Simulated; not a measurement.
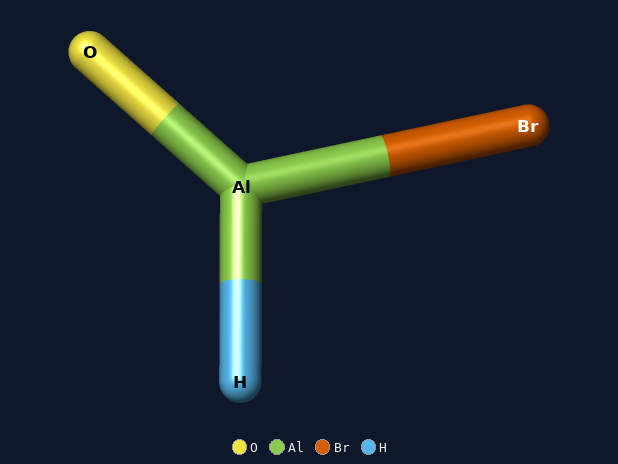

Charge −1, singlet. Computed geometry: PBE0-D4/def2-TZVPD optimisation. No frequency run is at hand to confirm it as a minimum. Properties computed with RKS PBE0-D4/def2-TZVPPD.

Q: What is the HOMO energy (Kohn–Sham orbital)?

A: −1.72 eV.

The PBE0-D4/def2-TZVPPD run behind this (4 atoms in its input) took 1.9 s on 2 threads of Intel Xeon Platinum 8488C. The host was shared, and the program was a development build.
